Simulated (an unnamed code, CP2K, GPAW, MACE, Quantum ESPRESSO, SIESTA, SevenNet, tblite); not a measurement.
# H-capped AlAs nanowire along [111] (40 atoms) in CP2K

Aim: run H-capped AlAs nanowire along [111] (40 atoms) in CP2K and see how near its forces come to a plane-wave reference.

Main program and level: CP2K 2026.2; the method is named at each step.

## (1) Set-up

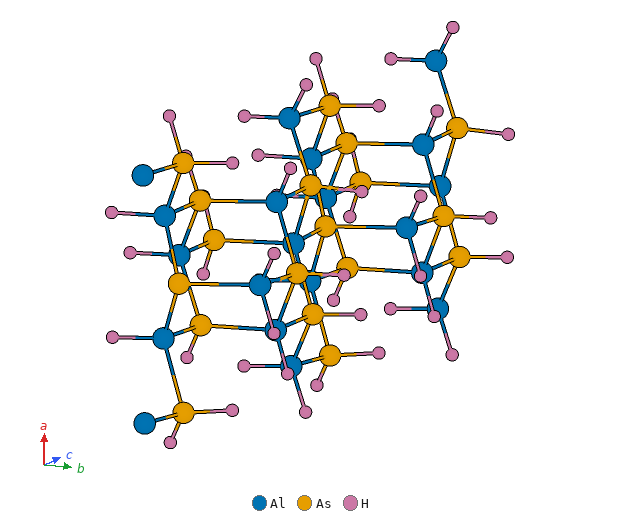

The cell as given, at a slant to the c axis (aluminium blue, arsenic orange, hydrogen pink). 1×1×2 cells are drawn. Some periodic images of atoms are drawn too.

The cell holds 40 atoms: 9 Al, 9 As and 22 H. Cell: a = 19.586 Å, b = 16.545 Å, c = 9.805 Å, α = 90.0°, β = 90.0°, γ = 90.0°. It derives from AlAs (zinc-blende). Diamond section of size parameter 4.53 Å cut from zinc-blende AlAs (a = 5.661 Å) along [111], 1 period, broken bonds capped with H, 9 Å of vacuum. Then every atom was moved at random, 0.05 Å r.m.s. a Cartesian component (hydrogen 0.6 of that). Regions: wire, 18 atoms (9 Al and 9 As); hydrogen, 22 atoms (22 H). Vacuum lies along a and b. The structure's axis is c.

The yardstick, on the same geometry:

* method: Kohn-Sham DFT, PBE, SSSP efficiency 1.3.0 pseudopotentials, plane waves (Quantum ESPRESSO 7.5); sssp-pbe-1.3.0-efficiency, cutoffs 45/360 Ry, Γ point
* r.m.s. force component: 0.7962 eV/Å
* longest force: 3.657 eV/Å
* gap (highest filled to lowest empty level): 3.295 eV
* time: 2.2 min on 4 MPI ranks of Arm Neoverse V2, shared host
* CPU time: 8.8 min

## (2) PBE, DZVP-MOLOPT-SR, 450/50 Ry, diagonalisation

Method: Kohn-Sham DFT, PBE, GTH-PBE pseudopotentials, Gaussian and plane waves, DZVP-MOLOPT-SR-GTH, diagonalisation.

input.inp reads:

```
&GLOBAL
  PROJECT cell
  RUN_TYPE ENERGY_FORCE
  PRINT_LEVEL LOW
&END GLOBAL
&FORCE_EVAL
  METHOD QS
  &DFT
    BASIS_SET_FILE_NAME BASIS_MOLOPT
    POTENTIAL_FILE_NAME GTH_POTENTIALS
    &MGRID
      CUTOFF 450
      REL_CUTOFF 50
    &END MGRID
    &QS
      EPS_DEFAULT 1.0E-12
    &END QS
    &SCF
      SCF_GUESS ATOMIC
      EPS_SCF 1.0E-06
      MAX_SCF 200
      ADDED_MOS 20
      &DIAGONALIZATION
        ALGORITHM STANDARD
      &END DIAGONALIZATION
      &SMEAR ON
        METHOD FERMI_DIRAC
        ELECTRONIC_TEMPERATURE [K] 580
      &END SMEAR
      &MIXING
        METHOD BROYDEN_MIXING
        ALPHA 0.15
        NBROYDEN 8
      &END MIXING
      &PRINT
        &RESTART OFF
        &END RESTART
      &END PRINT
    &END SCF
    &XC
      &XC_FUNCTIONAL PBE
      &END XC_FUNCTIONAL
    &END XC
    &PRINT
      &MULLIKEN ON
      &END MULLIKEN
      &LOWDIN ON
      &END LOWDIN
      &HIRSHFELD ON
      &END HIRSHFELD
      &MO ON
        EIGENVALUES T
        OCCUPATION_NUMBERS T
        MO_INDEX_RANGE 36 59
        &EACH
          QS_SCF 0
        &END EACH
        ADD_LAST NUMERIC
      &END MO
    &END PRINT
  &END DFT
  &SUBSYS
    &CELL
      A 19.58599 0.00000 0.00000
      B 0.00000 16.54490 0.00000
      C 0.00000 0.00000 9.80514
    &END CELL
    &COORD
      SCALED
      Al 0.40017 0.43473 0.33057
      As 0.39726 0.43327 0.58988
      Al 0.29761 0.49961 0.99660
      As 0.29248 0.50596 0.24116
      Al 0.39372 0.57019 0.66616
      As 0.39667 0.57266 0.91203
      Al 0.60022 0.43476 0.33891
      As 0.60208 0.43327 0.58435
      Al 0.49938 0.36368 0.66431
      As 0.50020 0.35906 0.91517
      Al 0.49930 0.50529 0.99436
      As 0.50204 0.49254 0.25247
      Al 0.50395 0.63927 0.34104
      As 0.50049 0.64209 0.58365
      Al 0.60377 0.57172 0.66841
      As 0.60780 0.56853 0.91016
      Al 0.70300 0.49340 0.00384
      As 0.70028 0.50076 0.25553
      H 0.39904 0.34135 0.27866
      H 0.33598 0.38833 0.63823
      H 0.29460 0.41232 0.95084
      H 0.23048 0.54545 0.94884
      H 0.29811 0.59181 0.30206
      H 0.23418 0.45865 0.30140
      H 0.33068 0.61282 0.61260
      H 0.39777 0.65735 0.97010
      H 0.60375 0.34035 0.27593
      H 0.66632 0.38746 0.63322
      H 0.50026 0.27328 0.61550
      H 0.56327 0.31916 0.96978
      H 0.43616 0.31953 0.96762
      H 0.56506 0.68764 0.28289
      H 0.43414 0.68755 0.28220
      H 0.49957 0.72642 0.63720
      H 0.66731 0.61733 0.61790
      H 0.59961 0.65965 0.97019
      H 0.70472 0.41408 0.94788
      H 0.76765 0.54793 0.94582
      H 0.76893 0.45571 0.30449
      H 0.70368 0.59271 0.30072
    &END COORD
    &KIND Al
      BASIS_SET DZVP-MOLOPT-SR-GTH-q3
      POTENTIAL GTH-PBE-q3
    &END KIND
    &KIND As
      BASIS_SET DZVP-MOLOPT-SR-GTH-q5
      POTENTIAL GTH-PBE-q5
    &END KIND
    &KIND H
      BASIS_SET DZVP-MOLOPT-SR-GTH-q1
      POTENTIAL GTH-PBE-q1
    &END KIND
  &END SUBSYS
  &PRINT
    &FORCES ON
    &END FORCES
  &END PRINT
&END FORCE_EVAL
```

Command:

```sh
$ OMP_NUM_THREADS=1 cp2k.psmp -i input.inp > output.txt
```

Numbers of over 12 decimals in the logs are rounded to 6 here.

The program printed:

```text
CP2K| version string:                                       CP2K version 2026.2
 CP2K| Input file name                                                 input.inp
 GLOBAL| Basis set file name                                        BASIS_MOLOPT
 GLOBAL| Potential file name                                      GTH_POTENTIALS
 GLOBAL| Run type                                                   ENERGY_FORCE
 GLOBAL| Total number of message passing processes                             1
 GLOBAL| Number of threads for this process                                    1
 TOTAL NUMBERS AND MAXIMUM NUMBERS
  Total number of            - Atomic kinds:                                   3
                             - Atoms:                                         40
                             - Shell sets:                                    40
                             - Shells:                                       156
                             - Primitive Cartesian functions:                182
                             - Cartesian basis functions:                    362
                             - Spherical basis functions:                    344
  Maximum angular momentum of- Orbital basis functions:                        2
                             - Local part of the GTH pseudopotential:          2
                             - Non-local part of the GTH pseudopotential:      4
 SCF PARAMETERS         Density guess:                                    ATOMIC
                        max_scf:                                             200
                        eps_scf:                                        1.00E-06
                        added MOs                                        20    0
                        Mixing method:                            BROYDEN_MIXING
                                                charge density mixing in g-space
                        Smear method:                                FERMI_DIRAC
                        Electronic temperature [K]:                        580.0
                        Electronic temperature [a.u.]:                  1.84E-03
                        Accuracy threshold:                             1.00E-10
 Extrapolation method: initial_guess
 Number of electrons:                                                         94
 Number of occupied orbitals:                                                 47
 Number of molecular orbitals:                                                67
 Number of orbital functions:                                                344
 Number of independent orbital functions:                                    344
 SCF WAVEFUNCTION OPTIMIZATION
  Step     Update method      Convergence         Total energy    Change
     1 NoMix/Diag. 0.15E+00    1.10068268       -85.8241294948 -8.58E+01
     2 Broy./Diag. 0.15E+00    0.03607590       -88.3718336758 -2.55E+00
     3 Broy./Diag. 0.15E+00    0.12634850       -87.8780220279  4.94E-01
     4 Broy./Diag. 0.15E+00    0.00946449       -88.4589172745 -5.81E-01
[...]
31 Broy./Diag. 0.15E+00    0.00000194       -88.1444757013 -1.57E-05
    32 Broy./Diag. 0.15E+00    0.00000085       -88.1444954601 -1.98E-05
  *** SCF run converged in    32 steps ***
  Electronic density on regular grids:        -94.0000000000        0.0000000000
  Core density on regular grids:               93.9999999998       -0.0000000002
  Total charge density on r-space grids:       -0.0000000002
  Total charge density g-space grids:          -0.0000000002
  Overlap energy of the core charge distribution:               4.73433e-06
  Self energy of the core charge distribution:               -203.867736
  Core Hamiltonian energy:                                     48.997513
  Hartree energy:                                              95.692000
  Exchange-correlation energy:                                -28.966277
  Electronic entropic energy:                                  -0.000000
  Fermi energy:                                                -0.098180
  Total energy:                                               -88.144495
  Total energy (extrapolated to T->0):                        -88.144495
 MO| EIGENVALUES AND OCCUPATION NUMBERS
 MO|
 MO|  Index      Eigenvalue [a.u.]        Eigenvalue [eV]             Occupation
 MO|     36              -0.211420              -5.753025               2.000000
 MO|     37              -0.207052              -5.634165               2.000000
 MO|     38              -0.202527              -5.511035               2.000000
[...]
MO|     58               0.006861               0.186699               0.000000
 MO|     59               0.013883               0.377780               0.000000
 MO| Sum:                                                              94.000000
 MO| E(Fermi):           -0.098180 a.u.         -2.671625 eV
 !-----------------------------------------------------------------------------!
                     Mulliken Population Analysis
 #  Atom  Element  Kind  Atomic population                           Net charge
       1     Al       1          2.769713                              0.230287
       2     As       2          5.439958                             -0.439958
       3     Al       1          3.048599                             -0.048599
[...]
# Total charge                             94.000000                  0.000000
 !-----------------------------------------------------------------------------!
 !-----------------------------------------------------------------------------!
                           Hirshfeld Charges
  #Atom  Element  Kind  Ref Charge     Population                    Net charge
      1       Al     1       3.000          3.141                        -0.141
      2       As     2       5.000          5.807                        -0.807
      3       Al     1       3.000          3.820                        -0.820
[...]
39       H      3       1.000          0.467                         0.533
     40       H      3       1.000          0.462                         0.538
  Total Charge                                                            0.001
 !-----------------------------------------------------------------------------!
 LOWDIN POPULATION ANALYSIS
 #  Atom  Element  Kind  Atomic population                           Net charge
[...]
39     H        3          0.993236                              0.006764
      40     H        3          1.023535                             -0.023535
 # Total charge                             94.000000                 -0.000000
 ENERGY| Total FORCE_EVAL ( QS ) energy [hartree]            -88.144524
 FORCES| Atomic forces [hartree/bohr]
 FORCES|   Atom     x               y               z               |f|
 FORCES|      1 -2.19198933E-02 -2.42276581E-02  2.96578652E-03   3.28063565E-02
 FORCES|      2  1.22481412E-02  2.50904332E-03 -1.47616523E-02   1.93447316E-02
 FORCES|      3 -2.56601010E-02  2.02448063E-02 -1.28397616E-02   3.51162703E-02
[...]
FORCES|     39 -2.20625345E-02  1.83333946E-02 -3.74595850E-03   2.89292411E-02
 FORCES|     40  5.76778092E-03 -2.21028783E-02 -3.14247999E-03   2.30581809E-02
 FORCES| Sum    -9.80412523E-07  2.26627139E-06 -2.67973332E-07
 FORCES| Total atomic force                                       2.48374806E-06
```

Hardware: 1 thread of Arm Neoverse V2, shared host.

Banners, paths, timers and routine set-up lines are dropped from the logs unmarked, and long logs keep their key lines alone; longer cuts are marked.

Against the reference:

- r.m.s. force component: 0.8229 eV/Å
- r.m.s. difference of force components: 83.04 meV/Å
- longest difference of force vectors: 323 meV/Å
- force difference over r.m.s. force: 10.43 %
- slope of forces against the reference's: 1.029
- correlation of force components: 0.9953
- gap (highest filled to lowest empty level): 3.494 eV
- gap difference: 0.1986 eV

Length of the force difference by element (eV/Å):

```tsv
element	atoms	mean	most
Al	9	0.20	0.32
As	9	0.048	0.10
H	22	0.11	0.25
```

Levels nearest the highest filled one (eV from it): -1.25, -1.13, -1.01, -0.92, -0.86, -0.72, -0.62, -0.47, -0.22, -0.19, -0.10, 0.00, 3.49, 3.64, 3.74, 3.88, 4.04, 4.10, 4.31, 4.47, 4.53, 4.65, 4.69, 4.88.

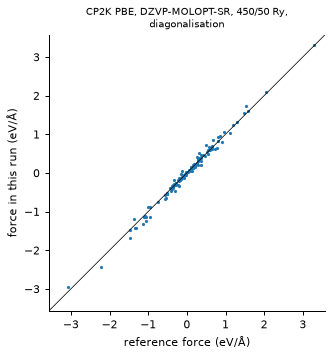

Force components against those of the reference; the line marks equality.

The surroundings of Al17, which bears the longest force, nearest first, numbered as they follow in the input and with coordinates relative to it.

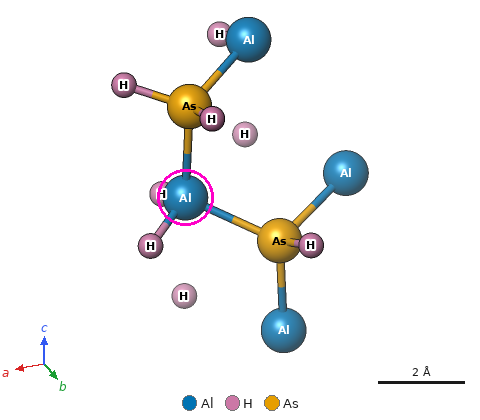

The atoms of the table, within 4.2 Å (arrows a, b, c point along x, y, z); some may hide others; the central atom is ringed.

```tsv
atom	x	y	z	distance (Å)	bonds	Mulliken charge (e)	Fx	Fy	Fz (eV/Å)
Al17	0.00	0.00	0.00	0.00	4	-0.06	1.73	3.31	0.22
H37	0.03	-1.31	-0.55	1.42	1	0.05	-0.31	-2.94	-0.89
H38	1.27	0.90	-0.57	1.66	1	0.08	-0.46	-0.33	0.47
As16	-1.86	1.24	-0.92	2.42	4	-0.45	-1.13	1.05	1.54
As18	-0.05	0.12	2.47	2.47	4	-0.41	1.25	0.58	0.20
H39	1.29	-0.62	2.95	3.28	1	0.15	-1.13	0.94	-0.19
H40	0.01	1.64	2.91	3.34	1	0.15	0.30	-1.14	-0.16
H36	-2.02	2.75	-0.33	3.43	1	0.15	0.21	-1.43	-0.54
Al7	-2.01	-0.97	3.29	3.97	4	0.28	0.46	-2.44	-0.32
H30	-2.74	-2.88	-0.33	3.99	1	0.13	-0.04	-0.36	0.35
Al11	-3.99	0.20	-0.09	4.00	4	0.50	0.58	-0.04	0.68
Al15	-1.94	1.30	-3.29	4.03	4	0.27	-0.02	0.68	-0.48
H28	-0.72	-1.75	-3.63	4.10	1	0.13	-0.42	0.23	-0.08
H27	-1.94	-2.53	2.67	4.16	1	0.09	0.20	0.85	0.40
```

Forces lie 10 % from the reference's.

## (3) PBE, TZVP-MOLOPT (SR for Al, As), 450/50 Ry, diagonalisation

Method: Kohn-Sham DFT, PBE, GTH-PBE pseudopotentials, Gaussian and plane waves, TZVP-MOLOPT-GTH, diagonalisation.

input.inp, as its differences from that of step 2:

```diff
@@ -9,2 +9,3 @@
     BASIS_SET_FILE_NAME BASIS_MOLOPT
+    BASIS_SET_FILE_NAME BASIS_MOLOPT_UCL
     POTENTIAL_FILE_NAME GTH_POTENTIALS
@@ -48,4 +49,2 @@
       &END LOWDIN
-      &HIRSHFELD ON
-      &END HIRSHFELD
       &MO ON
@@ -72,3 +71,3 @@
     &KIND Al
-      BASIS_SET DZVP-MOLOPT-SR-GTH-q3
+      BASIS_SET TZVP-MOLOPT-SR-GTH-q3
       POTENTIAL GTH-PBE-q3
@@ -76,3 +75,3 @@
     &KIND As
-      BASIS_SET DZVP-MOLOPT-SR-GTH-q5
+      BASIS_SET TZVP-MOLOPT-SR-GTH-q5
       POTENTIAL GTH-PBE-q5
@@ -80,3 +79,3 @@
     &KIND H
-      BASIS_SET DZVP-MOLOPT-SR-GTH-q1
+      BASIS_SET TZVP-MOLOPT-GTH-q1
       POTENTIAL GTH-PBE-q1
```

Command:

```sh
$ OMP_NUM_THREADS=2 cp2k.psmp -i input.inp > output.txt
```

The program printed:

```text
CP2K| version string:                                       CP2K version 2026.2
 CP2K| Input file name                                                 input.inp
 GLOBAL| Basis set file name                                        BASIS_MOLOPT
 GLOBAL| Potential file name                                      GTH_POTENTIALS
 GLOBAL| Run type                                                   ENERGY_FORCE
 GLOBAL| Total number of message passing processes                             1
 GLOBAL| Number of threads for this process                                    2
 TOTAL NUMBERS AND MAXIMUM NUMBERS
  Total number of            - Atomic kinds:                                   3
                             - Atoms:                                         40
[... lines left out ...]
                        Smear method:                                FERMI_DIRAC
[... lines left out ...]
 Number of electrons:                                                         94
[... lines left out ...]
  Step     Update method      Convergence         Total energy    Change
[... lines left out ...]
  *** SCF run converged in    33 steps ***
[... lines left out ...]
  Fermi energy:                                                -0.107840
  Total energy:                                               -88.194311
  Total energy (extrapolated to T->0):                        -88.194311
[... lines left out ...]
 MO|     59               0.001864               0.050712               0.000000
 MO| Sum:                                                              94.000000
 MO| E(Fermi):           -0.107840 a.u.         -2.934482 eV
 !-----------------------------------------------------------------------------!
                     Mulliken Population Analysis
 #  Atom  Element  Kind  Atomic population                           Net charge
       1     Al       1          2.700471                              0.299529
       2     As       2          5.188135                             -0.188135
       3     Al       1          2.739278                              0.260722
[...]
# Total charge                             94.000000                 -0.000000
 !-----------------------------------------------------------------------------!
 LOWDIN POPULATION ANALYSIS
 #  Atom  Element  Kind  Atomic population                           Net charge
[...]
39     H        3          0.976383                              0.023617
      40     H        3          0.986565                              0.013435
 # Total charge                             94.000000                  0.000000
 ENERGY| Total FORCE_EVAL ( QS ) energy [hartree]            -88.194334
 FORCES| Atomic forces [hartree/bohr]
 FORCES|   Atom     x               y               z               |f|
 FORCES|      1 -2.15191033E-02 -2.17139597E-02  3.82247839E-03   3.08087519E-02
 FORCES|      2  1.17954232E-02  2.36570870E-03 -1.42624414E-02   1.86586661E-02
 FORCES|      3 -2.33859455E-02  2.06326906E-02 -1.15477920E-02   3.32560050E-02
[...]
FORCES|     39 -2.03604600E-02  1.69016321E-02 -3.20209449E-03   2.66545851E-02
 FORCES|     40  5.56341545E-03 -2.10962086E-02 -3.09702390E-03   2.20361786E-02
 FORCES| Sum     2.15402600E-06 -6.31307336E-06  2.52861685E-06
 FORCES| Total atomic force                                       7.13362645E-06
```

Hardware: 2 threads.

Against the reference:

```yaml
r_m_s_force_component: 0.7908 eV/Å
r_m_s_difference_of_force_components: 35.42 meV/Å
longest_difference_of_force_vectors: 137.9 meV/Å
force_difference_over_r_m_s_force: 4.449 %
slope_of_forces_against_the_reference_s: 0.9922
correlation_of_force_components: 0.999
spacing_of_highest_filled_and_lowest_empty_level: 3.351 eV
gap_difference: 0.0559 eV
```

Against the first run (10 %), the force difference from the reference is 4.4 %, with 438 basis functions against 344: the larger basis brings the forces nearer.

(Part 1 of 3 ends here.)

[Also dropped from logs without a mark: logging warnings of Python, and SIESTA's first energy breakdown and zero terms.]

[Logs are printed without paths, hosts, clocks, repeated set-up lines and the standing remarks that a program may print on its own settings, such as how far it seeks lower states.]

[Hosts, paths, dates, database ids (printed as entryN), source tags and the programs' standing remarks are cut or masked in the printed files.]
